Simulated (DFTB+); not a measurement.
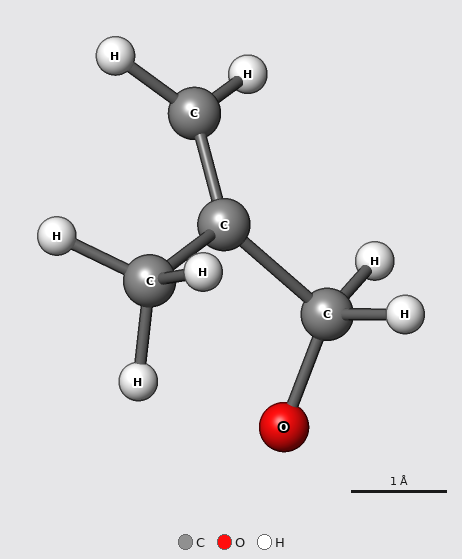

Figure 1. The structure as given in the input (ball-and-stick view, seen at a tilt).

Energy and gradient calculation of C₄H₇O (charge −1)

System: C₄H₇O, charge −1.
Method: GFN1-xTB, R-SCC, dispersion built in (DFTB+ 25.1).

The geometry comes from this level: GFN2-xTB.

Input (dftb_in.hsd)
```
Geometry = GenFormat {
  <<< "start.gen"
}
Hamiltonian = xTB {
  Method = "GFN1-xTB"
  Charge = -1
  Filling = MethfesselPaxton {
    Temperature [Kelvin] = 3000
    Order = 2
  }
}
Analysis = {
  PrintForces = Yes
}
Options = {
  WriteResultsTag = Yes
}
ParserOptions = {
  ParserVersion = 14
}
```

File start.gen
```
12 C
C O H
   1  1      0.298810      1.525390     -0.118390
   2  1      0.083260      0.221860     -0.024670
   3  1      0.296130     -0.534610      1.250820
   4  1     -0.533560     -0.636860     -1.146330
   5  2     -1.621630     -1.261780     -0.778920
   6  3      0.649580      2.124530      0.717740
   7  3      0.129670      2.064890     -1.038660
   8  3     -0.544390     -1.220410      1.352500
   9  3      1.213380     -1.125660      1.186930
  10  3      0.358480      0.120170      2.123110
  11  3      0.329550     -1.338780     -1.479280
  12  3     -0.659280      0.061260     -2.044840
```

Machine: 1 thread of Intel Xeon @ 2.50GHz (Skylake/Cascade Lake), 189 GiB of memory available, shared host.

Run as:
```bash
dftb+ > dftb.out
```

The program's output
```
|  DFTB+ development version (commit: a23bfb2)

Reading input file 'dftb_in.hsd'
Parser version: 14

--------------------------------------------------------------------------------

Processed input in HSD format written to 'dftb_pin.hsd'

Starting initialization...
--------------------------------------------------------------------------------
WARNING!
-> Dipole printed for a charged system : origin dependent quantity
OpenMP threads:              1
Chosen random seed:          2126926
Current stacksize:           unlimited
Mode:                        Static calculation
Self consistent charges:     Yes
SCC-tolerance:                 0.100000E-04
Max. scc iterations:                    100
Shell resolved Hubbard:      Yes
Spin polarisation:           No
Nr. of up electrons:            15.000000
Nr. of down electrons:          15.000000
Periodic boundaries:         No
Electronic solver:           Relatively robust
Mixer:                       Broyden mixer
Mixing parameter:                  0.200000
Nr. of chrg. vec. in memory:            100
Max. SCC-cycles:                        100
tblite library version:      0.3.0
-> parametrization:          GFN1-xTB
-> repulsion:                Yes
-> dispersion:               Yes
-> halogen bonding:          Yes
-> electrostatics:           Yes
   -> isotropic:             Yes
   -> anisotropic:           No
   -> third-order:           Yes
Electronic temperature:              0.950045E-02 H      0.258520E+00 eV
Initial charges:             Set automatically (system chrg:  -0.100E+01)
Included shells:             C:  s, p
                             O:  s, p
                             H:  s, s2
Extra options:
                             Mulliken analysis
                             Force calculation
Force type                   original

--------------------------------------------------------------------------------

***  Geometry step: 0

 iSCC Total electronic   Diff electronic      SCC error
    1   -0.17122675E+02    0.00000000E+00    0.13823296E+01
    2   -0.17215839E+02   -0.17122675E+02    0.98298254E+00
    3   -0.17209307E+02   -0.93163987E-01    0.53926679E+00
    4   -0.17273423E+02    0.65312785E-02    0.32692952E+00
    5   -0.17281340E+02   -0.64115888E-01    0.11309120E+00
    6   -0.17283052E+02   -0.79165333E-02    0.72707166E-01
    7   -0.17284182E+02   -0.17118765E-02    0.80264426E-02
    8   -0.17284193E+02   -0.11304921E-02    0.30950633E-02
    9   -0.17284193E+02   -0.11175519E-04    0.37654143E-02
   10   -0.17284195E+02    0.37456514E-06    0.49082528E-03
   11   -0.17284195E+02   -0.21257559E-05    0.34227277E-03
   12   -0.17284195E+02   -0.20241583E-07    0.20189688E-03
   13   -0.17284195E+02   -0.96374251E-08    0.10585777E-04
   14   -0.17284195E+02   -0.52516285E-08    0.30910715E-05

Total Energy:                      -17.0894618056 H         -465.0279 eV
Extrapolated to 0K:                -17.0894618058 H         -465.0279 eV
Total Mermin free energy:          -17.0894618060 H         -465.0279 eV
Force related energy:              -17.0894618060 H         -465.0279 eV

--------------------------------------------------------------------------------
--------------------------------------------------------------------------------
SCC                                    +       0.04 ( 72.9%)       0.54 ( 96.4%)
Post-SCC processing                    +       0.01 ( 15.9%)       0.01 (  2.5%)
--------------------------------------------------------------------------------
Missing                                +       0.01 ( 11.2%)       0.01 (  1.1%)
Total                                  =       0.05 (100.0%)       0.56 (100.0%)
--------------------------------------------------------------------------------
```

File detailed.out
```
Methfessel-Paxton distribution function order           2

Calculation with static geometry

********************************************************************************
 iSCC Total electronic   Diff electronic      SCC error
   14   -0.17284195E+02   -0.52516285E-08    0.30910715E-05
********************************************************************************

 Total charge:    -1.00000000

 Atomic gross charges (e)
 Atom           Charge
    1      -0.17292546
    2       0.01024291
    3      -0.08025463
    4       0.27478506
    5      -0.84025521
    6      -0.02175118
    7      -0.00631901
    8       0.04286379
    9      -0.00347672
   10      -0.01472625
   11      -0.09721244
   12      -0.09097085

Nr. of electrons (up):     30.00000000
Atom populations (up)
 Atom       Population
    1       4.17292546
    2       3.98975709
    3       4.08025463
    4       3.72521494
    5       6.84025521
    6       1.02175118
    7       1.00631901
    8       0.95713621
    9       1.00347672
   10       1.01472625
   11       1.09721244
   12       1.09097085

l-shell populations (up)
 Atom Sh.   l       Population
    1   1   0       1.02719789
    1   2   1       3.14572756
    2   1   0       1.12044183
    2   2   1       2.86931526
    3   1   0       0.99860255
    3   2   1       3.08165208
    4   1   0       0.96453877
    4   2   1       2.76067617
    5   1   0       1.74100350
    5   2   1       5.09925171
    6   1   0       1.00983722
    6   2   0       0.01191397
    7   1   0       0.99057241
    7   2   0       0.01574660
    8   1   0       0.92376103
    8   2   0       0.03337518
    9   1   0       0.98674221
    9   2   0       0.01673452
   10   1   0       0.99982680
   10   2   0       0.01489945
   11   1   0       1.06487263
   11   2   0       0.03233981
   12   1   0       1.05809008
   12   2   0       0.03288077

Orbital populations (up)
 Atom Sh.   l   m       Population  Label
    1   1   0   0       1.02719789  s
    1   2   1  -1       0.99433200  p_y
    1   2   1   0       0.99753824  p_z
    1   2   1   1       1.15385733  p_x
    2   1   0   0       1.12044183  s
    2   2   1  -1       0.97533118  p_y
    2   2   1   0       0.99647147  p_z
    2   2   1   1       0.89751261  p_x
    3   1   0   0       0.99860255  s
    3   2   1  -1       1.03654083  p_y
    3   2   1   0       1.01473520  p_z
    3   2   1   1       1.03037604  p_x
    4   1   0   0       0.96453877  s
    4   2   1  -1       0.93678089  p_y
    4   2   1   0       0.92341849  p_z
    4   2   1   1       0.90047679  p_x
    5   1   0   0       1.74100350  s
    5   2   1  -1       1.76906370  p_y
    5   2   1   0       1.83495024  p_z
    5   2   1   1       1.49523777  p_x
    6   1   0   0       1.00983722  s
    6   2   0   0       0.01191397  s2
    7   1   0   0       0.99057241  s
    7   2   0   0       0.01574660  s2
    8   1   0   0       0.92376103  s
    8   2   0   0       0.03337518  s2
    9   1   0   0       0.98674221  s
    9   2   0   0       0.01673452  s2
   10   1   0   0       0.99982680  s
   10   2   0   0       0.01489945  s2
   11   1   0   0       1.06487263  s
   11   2   0   0       0.03233981  s2
   12   1   0   0       1.05809008  s
   12   2   0   0       0.03288077  s2

Fermi level:                        -0.0889308400 H           -2.4199 eV
Band energy:                        -9.7968651687 H         -266.5863 eV
TS:                                  0.0000000003 H            0.0000 eV
Band free energy (E-TS):            -9.7968651690 H         -266.5863 eV
Extrapolated E(0K):                 -9.7968651689 H         -266.5863 eV
Input / Output electrons (q):     30.0000000000     30.0000000000

Energy H0:                         -17.5021666474 H         -476.2582 eV
Energy SCC:                          0.2179714467 H            5.9313 eV
Total Electronic energy:           -17.2841952007 H         -470.3269 eV
Repulsive energy:                    0.1984386112 H            5.3998 eV
Halogen correction energy:           0.0000000000 H            0.0000 eV
Total energy:                      -17.0894618056 H         -465.0279 eV
Extrapolated to 0:                 -17.0894618058 H         -465.0279 eV
Total Mermin free energy:          -17.0894618060 H         -465.0279 eV
Force related energy:              -17.0894618060 H         -465.0279 eV

Non-constrained calculation

SCC converged

Total Forces
    1      0.001920753811      0.004407071108      0.002993535350
    2      0.001210841631      0.000739804717      0.000760954490
    3     -0.000052361432      0.000103015433      0.001012636534
    4      0.011784913905     -0.001207407531     -0.018702521081
    5     -0.015353861506     -0.009473979504      0.008596909839
    6      0.001225136522      0.001779355275      0.000169465335
    7     -0.000281291945      0.002024277808     -0.002372362561
    8     -0.001913848049     -0.002212354826      0.002640638960
    9      0.001044642773     -0.000589453533      0.000541507786
   10     -0.000021119589     -0.000491585545      0.001333474935
   11     -0.001688653604      0.004815046143      0.001271774721
   12      0.002124847482      0.000106210455      0.001753985693

Maximal derivative component:        0.187025E-01 au

Warning: dipole moment is not defined absolutely!
Dipole moment:    2.59946569    1.60239182    1.21338688 au
Dipole moment:    6.60718327    4.07287407    3.08412206 Debye
```

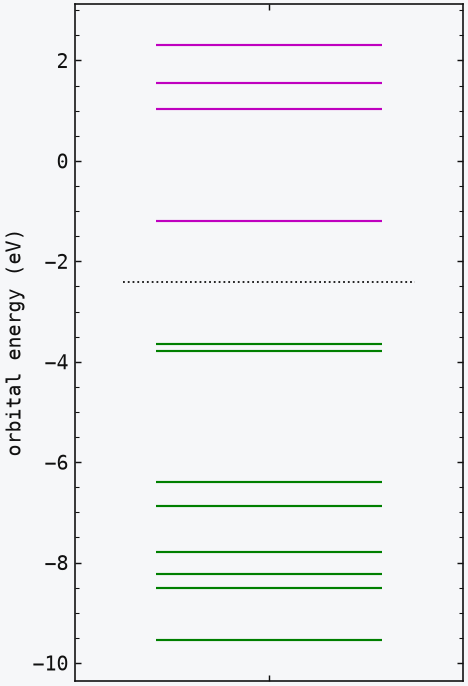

Figure 2. Orbital energies near the frontier; the dotted line parts filled from empty levels, and levels within 0.02 eV of each other stand side by side. Highest filled −3.65 eV, lowest empty −1.19 eV, 2.46 eV apart.

Key numbers

```tsv
quantity	value
outcome	converged
total energy	−17.089462 hartree
basis functions	34
largest force	1.138 eV/Å
HOMO	−3.65 eV
LUMO	−1.19 eV
wall time	0.63 s
peak memory	0.07 GiB
```

Notes

Settings noted for this run: electronic_temperature. These settings are looser than, or depart from, a standard set-up, so the numbers are not reference values for this system.
